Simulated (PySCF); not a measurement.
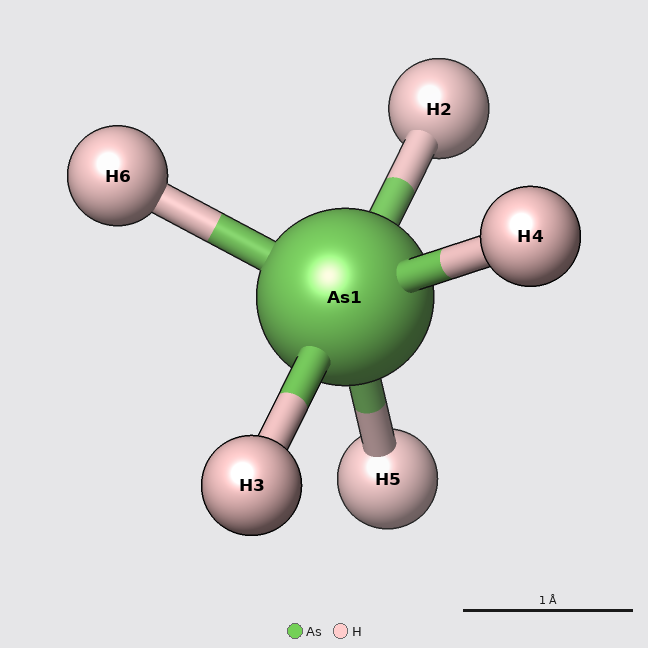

Numbered structure. Computed geometry: PBE0/def2-TZVP optimisation.

What are the angles H2–As1–H3, H2–As1–H4, H4–As1–H5?

```json
{"angle": "H2–As1–H3", "degrees": "180.0"}
{"angle": "H2–As1–H4", "degrees": "90.0"}
{"angle": "H4–As1–H5", "degrees": "120.0"}
```

The run behind this (6 atoms in its input) needed 32 s on 2 threads of Arm Neoverse N1. The host was shared, so the time is rough.
